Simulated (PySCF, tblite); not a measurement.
**C6H13ClGe: geometry, infrared bands and NMR shifts**

Wanted: the infrared bands and NMR shifts of C6H13ClGe (`C=[C](C)[Ge@@H]([Cl])[CH2]CC`), by calculation.

Programs: tblite 0.8.0 and PySCF 2.14.0, with density-fitted response routines of our own. Each step states its level of theory. These are calculated values for one molecule in the gas phase, unless marked as measured. Atoms count from 0, in the outputs and in this text.

## 1. The molecule as given

21 atoms, charge 0, multiplicity 1; geometry from: force field or distance geometry start.

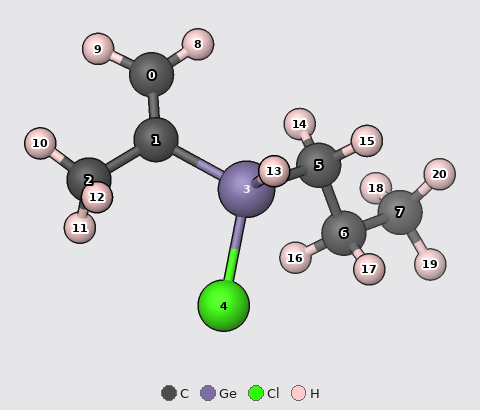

The starting geometry (carbon dark grey, germanium purple, chlorine green, hydrogen pink), atoms numbered.

## 2. Optimising the geometry with GFN2-xTB

What the job is given:

```
{"job": {"kind": "relax", "xc": "GFN2-xTB", "basis": "xTB"}, "charge": 0, "multiplicity": 1}
C     -2.082200     1.676900    -0.144000
C     -2.053900     0.392100     0.106300
C     -3.201400    -0.490700    -0.281500
Ge    -0.580900    -0.477700     0.980500
Cl    -0.564000    -2.552700     0.300500
C      1.119400     0.350800     0.578600
C      2.060400    -0.657500    -0.049100
C      3.372800     0.021600    -0.344000
H     -1.289000     2.335500     0.122200
H     -2.960300     2.117900    -0.639000
H     -4.099100     0.111500    -0.578100
H     -2.904800    -1.188200    -1.086000
H     -3.506000    -1.053200     0.622500
H     -0.847700    -0.487600     2.508400
H      1.025000     1.248900    -0.062300
H      1.581300     0.698900     1.539100
H      1.572000    -1.021000    -0.969500
H      2.231400    -1.464000     0.688300
H      3.332100     0.659800    -1.251900
H      4.117400    -0.821300    -0.448000
H      3.668500     0.617000     0.561200
```

Command:

```sh
$ OMP_NUM_THREADS=1 python probes_run.py task.json out
```

One launch serves the whole session: the jobs run in the order shown.

The log of the run:

```text
step      E/eV     max force
  0    -705.98579    1.443
  1    -706.15275    0.920
  2    -706.21710    0.694
  3    -706.24615    0.541
  4    -706.27328    0.333
  5    -706.29699    0.429
  6    -706.31420    0.360
  7    -706.33023    0.286
  8    -706.34164    0.241
  9    -706.34948    0.184
 10    -706.35468    0.215
 11    -706.35888    0.199
 12    -706.36275    0.168
 13    -706.36621    0.154
 14    -706.36887    0.095
 15    -706.37075    0.078
 16    -706.37228    0.101
 17    -706.37381    0.121
 18    -706.37538    0.092
 19    -706.37695    0.097
 20    -706.37846    0.085
 21    -706.37998    0.101
 22    -706.38158    0.102
 23    -706.38327    0.112
 24    -706.38494    0.113
 25    -706.38646    0.097
 26    -706.38770    0.085
 27    -706.38875    0.078
 28    -706.38974    0.089
 29    -706.39074    0.086
 30    -706.39171    0.062
 31    -706.39261    0.068
 32    -706.39344    0.074
 33    -706.39423    0.078
 34    -706.39493    0.069
 35    -706.39547    0.055
 36    -706.39590    0.057
 37    -706.39628    0.062
 38    -706.39658    0.052
 39    -706.39681    0.035
 40    -706.39700    0.037
 41    -706.39722    0.053
 42    -706.39750    0.070
 43    -706.39776    0.064
 44    -706.39793    0.036
 45    -706.39803    0.022
 46    -706.39812    0.023
 47    -706.39823    0.041
 48    -706.39836    0.048
 49    -706.39850    0.040
 50    -706.39862    0.026
 51    -706.39874    0.028
 52    -706.39886    0.035
 53    -706.39899    0.040
 54    -706.39911    0.033
 55    -706.39920    0.021
 56    -706.39928    0.020
 57    -706.39938    0.027
 58    -706.39949    0.031
 59    -706.39960    0.028
 60    -706.39971    0.022
 61    -706.39982    0.026
 62    -706.39993    0.033
 63    -706.40003    0.030
 64    -706.40011    0.018
 65    -706.40018    0.019
 66    -706.40025    0.022
 67    -706.40036    0.031
 68    -706.40050    0.035
 69    -706.40063    0.026
 70    -706.40074    0.028
 71    -706.40084    0.028
 72    -706.40095    0.036
 73    -706.40109    0.041
 74    -706.40125    0.036
 75    -706.40139    0.022
 76    -706.40149    0.024
 77    -706.40158    0.027
 78    -706.40170    0.032
 79    -706.40187    0.044
 80    -706.40209    0.050
 81    -706.40236    0.044
 82    -706.40266    0.036
 83    -706.40298    0.043
 84    -706.40333    0.047
 85    -706.40372    0.046
 86    -706.40414    0.051
 87    -706.40454    0.049
 88    -706.40490    0.044
 89    -706.40523    0.068
 90    -706.40517    0.093
 91    -706.40602    0.059
 92    -706.40656    0.044
 93    -706.40782    0.045
 94    -706.40818    0.042
 95    -706.40868    0.047
 96    -706.40944    0.055
 97    -706.41008    0.045
 98    -706.41052    0.053
 99    -706.41105    0.052
100    -706.41174    0.058
101    -706.41244    0.076
102    -706.41348    0.070
103    -706.41453    0.051
104    -706.41525    0.073
105    -706.41586    0.058
106    -706.41660    0.066
107    -706.41749    0.059
108    -706.41781    0.061
109    -706.41853    0.121
110    -706.41971    0.054
111    -706.42088    0.060
112    -706.42213    0.064
113    -706.42349    0.076
114    -706.42527    0.078
115    -706.42702    0.081
116    -706.42841    0.086
117    -706.42911    0.101
118    -706.43033    0.075
119    -706.43120    0.061
120    -706.43246    0.063
121    -706.43343    0.070
122    -706.43440    0.075
123    -706.43542    0.070
124    -706.43630    0.077
125    -706.43732    0.074
126    -706.43842    0.069
127    -706.43934    0.054
128    -706.44072    0.055
129    -706.44214    0.093
130    -706.44302    0.073
131    -706.44439    0.076
132    -706.44676    0.114
133    -706.44899    0.109
134    -706.45001    0.115
135    -706.45134    0.098
136    -706.45272    0.080
137    -706.45431    0.085
138    -706.45659    0.127
139    -706.45857    0.095
140    -706.46030    0.072
141    -706.46144    0.063
142    -706.46203    0.072
143    -706.46250    0.055
144    -706.46284    0.043
145    -706.46309    0.032
146    -706.46334    0.033
147    -706.46360    0.034
148    -706.46385    0.032
149    -706.46408    0.026
150    -706.46430    0.025
151    -706.46447    0.025
152    -706.46460    0.020
153    -706.46469    0.015
154    -706.46477    0.014
155    -706.46483    0.014
156    -706.46487    0.015
157    -706.46492    0.014
158    -706.46497    0.012
159    -706.46504    0.014
160    -706.46510    0.021
161    -706.46517    0.021
162    -706.46523    0.016
163    -706.46529    0.015
164    -706.46534    0.014
165    -706.46539    0.015
166    -706.46545    0.017
167    -706.46550    0.017
168    -706.46556    0.015
169    -706.46562    0.013
170    -706.46566    0.013
171    -706.46571    0.013
172    -706.46576    0.013
173    -706.46580    0.010
```

Step by step: (not every step is listed)

```tsv
step	energy from step 0 (eV)	largest force (eV/Å)
0	0.0000	1.4426
1	-0.1670	0.9198
2	-0.2313	0.6942
3	-0.2604	0.5405
4	-0.2875	0.3330
5	-0.3112	0.4288
6	-0.3284	0.3597
7	-0.3444	0.2860
8	-0.3559	0.2410
24	-0.3992	0.1135
40	-0.4112	0.0368
56	-0.4135	0.0203
72	-0.4152	0.0359
88	-0.4191	0.0440
104	-0.4295	0.0728
120	-0.4467	0.0633
136	-0.4669	0.0803
152	-0.4788	0.0199
168	-0.4798	0.0152
169	-0.4798	0.0133
170	-0.4799	0.0128
171	-0.4799	0.0127
172	-0.4800	0.0133
173	-0.4800	0.0099
```

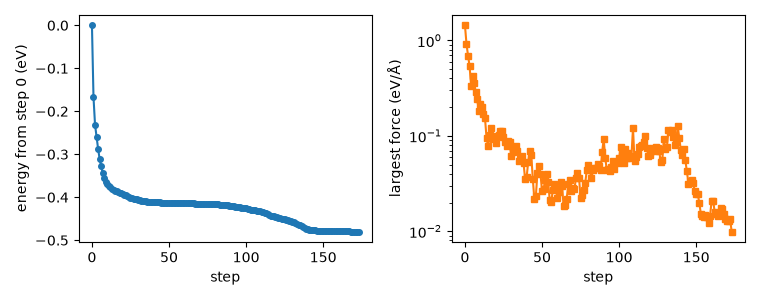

Energy and force, step by step.

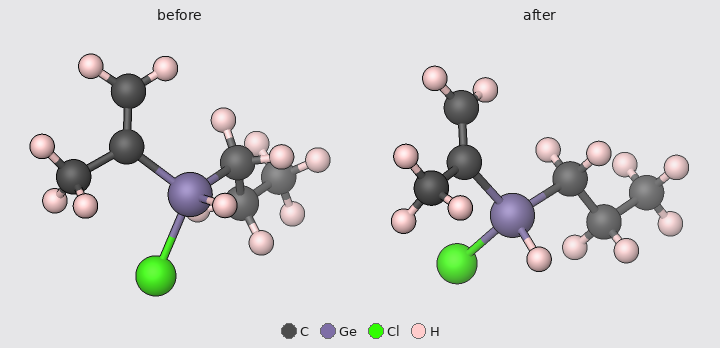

Before and after, at one scale.

Close pairs (by a distance rule), those that changed most:

```tsv
bond	before (Å)	after (Å)	change (Å)
C1–Ge3	1.921	1.990	+0.069
Ge3–C5	1.934	1.999	+0.065
Ge3–Cl4	2.184	2.127	-0.056
C7–H19	1.129	1.088	-0.042
C7–H20	1.123	1.088	-0.035
C2–H10	1.121	1.088	-0.033
C5–H15	1.121	1.091	-0.031
C7–H18	1.111	1.088	-0.022
```

The next job starts from the end point, and lists it.

## 3. Harmonic vibrations with GFN2-xTB

What the job is given:

```
{"job": {"kind": "ir", "xc": "GFN2-xTB", "basis": "xTB"}, "charge": 0, "multiplicity": 1}
C     -2.195691     1.594511    -0.468179
C     -2.255226     0.370768     0.031353
C     -3.537371    -0.278414     0.441277
Ge    -0.613602    -0.734994     0.236977
Cl    -0.629905    -2.178367    -1.325759
C      1.116986     0.259175     0.122131
C      2.331381    -0.654184     0.236854
C      3.632285     0.130147     0.113616
H     -1.259592     2.043945    -0.760335
H     -3.078079     2.202183    -0.607426
H     -4.386611     0.384887     0.288825
H     -3.688412    -1.190073    -0.137982
H     -3.489415    -0.562746     1.493114
H     -0.716539    -1.567071     1.520349
H      1.145417     0.785797    -0.833708
H      1.145498     1.013810     0.908933
H      2.289278    -1.412380    -0.549036
H      2.307433    -1.173968     1.198346
H      3.681649     0.634351    -0.849434
H      4.490037    -0.533213     0.197624
H      3.701558     0.882779     0.896693
```

The log of the run:

```text
mode    cm-1     km/mol
  1      25.1      0.27
  2      39.3      0.18
  3      61.0      0.05
  4      68.2      0.60
  5      95.7      2.78
  6     139.7      0.66
  7     148.1      1.94
  8     204.7      0.99
  9     233.3      0.02
 10     242.6      2.57
 11     298.5      7.43
 12     322.6     11.18
 13     355.5     38.48
 14     385.6     35.08
 15     521.9      4.69
 16     604.2    141.40
 17     615.3      3.27
 18     646.3    145.99
 19     688.8     39.18
 20     725.4     86.28
 21     834.5      7.30
 22     901.0     31.11
 23     943.7      1.23
 24     952.3      4.91
 25     996.0     24.26
 26    1003.6     14.01
 27    1037.0      1.02
 28    1075.2      8.74
 29    1107.9     29.15
 30    1176.9      4.42
 31    1211.8      3.36
 32    1219.0      0.75
 33    1277.0      1.60
 34    1340.6      0.98
 35    1390.5      7.87
 36    1411.9      1.25
 37    1415.7      1.04
 38    1455.5      0.25
 39    1466.4      8.11
 40    1474.1      3.46
 41    1489.4      0.16
 42    1502.9      3.95
 43    1505.1      1.52
 44    1688.6      3.98
 45    1771.0    410.72
 46    2950.1      0.90
 47    2958.0     70.87
 48    2969.9     10.70
 49    2972.1     43.45
 50    2983.7     23.64
 51    2997.5     18.08
 52    3019.7     41.05
 53    3026.5     51.01
 54    3030.7     38.82
 55    3036.7     36.49
 56    3060.0     43.05
 57    3088.1     41.72
```

Which atoms move in the most intense modes:

```tsv
cm⁻¹	km/mol	atoms
604	141.4	H13 62 %, H14 11 %
646	146.0	H13 70 %
725	86.3	H14 23 %, H15 23 %, C5 13 %, H13 13 %
1771	410.7	H13 98 %
2958	70.9	H14 43 %, H17 38 %
2972	43.5	H15 66 %, H16 19 %
3026	51.0	H20 67 %, H18 23 %
3060	43.0	H9 77 %, H8 18 %
```

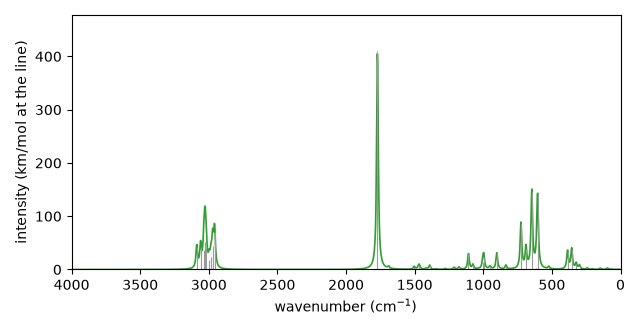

The infrared spectrum from these modes, unscaled. Lines are broadened to a width of 14 cm⁻¹ (Lorentzian).

## 4. Nuclear shieldings: PBE0/pcSseg-1

The job, as its differences from that of step 3:

```diff
@@ -1,2 +1,2 @@
-{"job": {"kind": "ir", "xc": "GFN2-xTB", "basis": "xTB"}, "charge": 0, "multiplicity": 1}
+{"job": {"kind": "nmr", "xc": "PBE0", "basis": "pcSseg-1"}, "charge": 0, "multiplicity": 1}
 C     -2.195691     1.594511    -0.468179
```

Method: GIAO PBE0/pcSseg-1 NMR shielding, non-relativistic, gas phase.

The log of the run:

```text
coarse grid: 76952 points
cycle   1  E = -2772.6085513252  dE = -8.247e-02  |g| = 9.986e-01  |ddm| = 4.085e+00
cycle   2  E = -2772.5527653488  dE =  5.579e-02  |g| = 1.111e+00  |ddm| = 1.344e+00
cycle   3  E = -2772.7214685435  dE = -1.687e-01  |g| = 9.643e-02  |ddm| = 8.584e-01
cycle   4  E = -2772.7227889582  dE = -1.320e-03  |g| = 4.940e-02  |ddm| = 1.393e-01
cycle   5  E = -2772.7234098502  dE = -6.209e-04  |g| = 1.340e-02  |ddm| = 5.191e-02
cycle   6  E = -2772.7234537981  dE = -4.395e-05  |g| = 2.289e-03  |ddm| = 1.261e-02
cycle   7  E = -2772.7234549189  dE = -1.121e-06  |g| = 6.534e-04  |ddm| = 2.078e-03
final grid: 161872 points
cycle   8  E = -2772.7234543992  dE = -6.146e-08  |g| = 7.113e-04  |ddm| = 2.417e-03
cycle   9  E = -2772.7234543366  dE =  6.260e-08  |g| = 8.610e-04  |ddm| = 1.335e-03
cycle  10  E = -2772.7234545221  dE = -1.855e-07  |g| = 1.426e-04  |ddm| = 7.416e-04
cycle  11  E = -2772.7234545267  dE = -4.593e-09  |g| = 1.901e-05  |ddm| = 1.191e-04
cycle  12  E = -2772.7234545268  dE = -8.004e-11  |g| = 4.674e-06  |ddm| = 2.037e-05
converged SCF energy = -2772.7234545268

GIAO shielding tensors (ppm)
atom      isotropic    diamagn.    paramagn.     s11        s22        s33       span
  0 C       55.699     255.505    -199.806    -54.824     74.076    147.844    202.668
  1 C       28.744     266.464    -237.721    -80.421      8.643    158.009    238.430
  2 C      159.680     245.033     -85.353    143.066    149.699    186.276     43.210
  3 Ge    1308.558    2757.927   -1449.369   1224.044   1321.577   1380.053    156.009
  4 Cl    1009.739    1151.001    -141.262    978.976   1001.027   1049.215     70.239
  5 C      161.768     255.527     -93.759    145.144    162.850    177.310     32.166
  6 C      165.907     247.289     -81.383    157.374    166.607    173.738     16.364
  7 C      166.705     244.378     -77.673    152.723    159.065    188.327     35.604
  8 H       26.206      35.166      -8.960     23.099     23.669     31.848      8.749
  9 H       25.645      30.703      -5.057     22.986     24.580     29.370      6.384
 10 H       29.688      27.634       2.054     25.709     27.666     35.689      9.980
 11 H       29.248      27.948       1.300     24.051     29.845     33.847      9.796
 12 H       29.574      28.297       1.277     25.028     28.663     35.030     10.002
 13 H       26.170      31.008      -4.838     20.601     21.017     36.891     16.289
 14 H       30.473      35.554      -5.081     25.333     31.059     35.027      9.694
 15 H       30.785      35.300      -4.515     25.292     30.584     36.478     11.186
 16 H       29.923      31.739      -1.815     22.896     32.432     34.442     11.547
 17 H       30.275      31.560      -1.285     24.102     31.088     35.636     11.534
 18 H       30.725      28.598       2.126     26.434     29.120     36.619     10.185
 19 H       30.246      26.016       4.229     25.245     27.302     38.191     12.946
 20 H       30.718      28.423       2.295     26.472     28.867     36.815     10.343
```

Wall time 55 s (1 thread of Arm Neoverse V2, shared host); peak memory 1.1 GiB.

The references, computed at this level on geometries of the same kind, shield at (ppm): 1H TMS 31.72, 13C TMS 186.9, 73Ge GeMe4 1331, 35Cl HCl 950. Their shielding less the atom's gives the shift. The references are single molecules in the gas phase. Atoms listed in one row are averaged.

```tsv
atoms	environment	σ (ppm)	δ (ppm)
C1	fully substituted alkene carbon	28.7	158.2
C0	terminal =CH2 carbon	55.7	131.2
C2	allylic methyl carbon	159.7	27.2
C5	sp3 CH2 bonded to Ge	161.8	25.2
C6	sp3 CH2	165.9	21.0
C7	methyl carbon	166.7	20.2
H9	hydrogen on a terminal =CH2 carbon	25.65	6.07
H13	hydrogen on a germanium bonded to 2 C, Cl	26.17	5.55
H8	hydrogen on a terminal =CH2 carbon	26.21	5.51
H10, H11, H12	hydrogen on an allylic methyl carbon	29.50	2.21
H16	hydrogen on an sp3 CH2	29.92	1.79
H17	hydrogen on an sp3 CH2	30.28	1.44
H14	hydrogen on an sp3 CH2 bonded to Ge	30.47	1.24
H18, H19, H20	hydrogen on a methyl carbon	30.56	1.15
H15	hydrogen on an sp3 CH2 bonded to Ge	30.78	0.93
Ge3	germanium bonded to 2 C, Cl, H	1309	22
Cl4	chlorine bonded to Ge	1010	-60
```

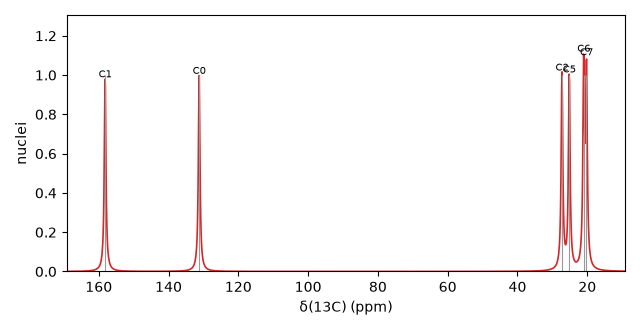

13C lines at the computed shifts, without couplings. Lines are broadened to a width of 0.55 ppm (Lorentzian).

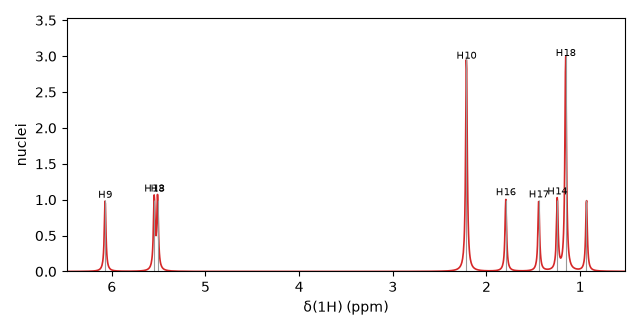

1H lines at the computed shifts, without couplings. Lines are broadened to a width of 0.02 ppm (Lorentzian).

The run also stored atomic charges by several schemes (e):

```tsv
atoms	Mulliken	IAO	Hirshfeld	ESP fit
C0	-0.06	-0.31	-0.10	-0.55
C1	-0.68	-0.20	-0.07	0.27
C2	-0.17	-0.42	-0.12	-0.55
Ge3	0.81	0.79	0.38	0.10
Cl4	-0.35	-0.34	-0.17	-0.21
C5	-0.52	-0.49	-0.14	-0.13
C6	-0.28	-0.24	-0.07	0.29
C7	-0.25	-0.41	-0.12	-0.42
```

IAO charges:

C0 -0.31; C1 -0.20; C2 -0.42; Ge3 0.79; Cl4 -0.34; C5 -0.49; C6 -0.24; C7 -0.41; H8 0.14; H9 0.15; H10 0.15; H11 0.16; H12 0.15; H13 -0.10; H14 0.14; H15 0.15; H16 0.14; H17 0.13; H18 0.14; H19 0.14; H20 0.14

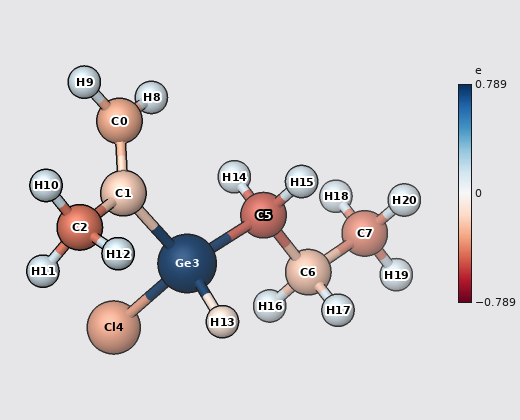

IAO charges, as colours on the atoms.

Mayer bond orders: C0–C1 1.96, C1–C2 1.05, C1–Ge3 0.83, Ge3–Cl4 0.93, Ge3–C5 0.96, C5–C6 1.01, C6–C7 1.06.

## 5. Summary of results

```
                                                              quantity                                                     value
                             strongest single infrared mode (GFN2-xTB)                                     1771 cm⁻¹, 411 km/mol
                                          zero-point energy (GFN2-xTB)                                            106.0 kcal/mol
                                13C shifts against TMS (PBE0/pcSseg-1)                  158.2, 131.2, 27.2, 25.2, 21.0, 20.2 ppm
1H shifts against TMS (PBE0/pcSseg-1, means over atoms taken as alike)  6.07, 5.55, 5.51, 2.21, 1.79, 1.44, 1.24, 1.15, 0.93 ppm
                             73Ge shifts against GeMe4 (PBE0/pcSseg-1)                                                    22 ppm
                               35Cl shifts against HCl (PBE0/pcSseg-1)                                                   -60 ppm
```

What this shows: Over 173 steps the energy fell by 0.480 eV; of the close pairs, C1–Ge3 changed most, 1.921 to 1.990 Å. All 57 modes are real, so the xTB geometry is a minimum. The strongest single mode, at 1771 cm⁻¹, moves mainly H13. Unscaled tight-binding wavenumbers are off by several per cent, some by more. Its intensities can rank the bands wrongly. The most deshielded carbon is C1 (fully substituted alkene carbon), at 158.2 ppm: as expected for a trigonal carbon in a double bond. At PBE0/pcSseg-1: The widest tensor belongs to C1: span 238 ppm, with a paramagnetic part of -238 ppm. Spin-orbit coupling is left out, which matters for shieldings and couplings at and beside the heavy atoms.
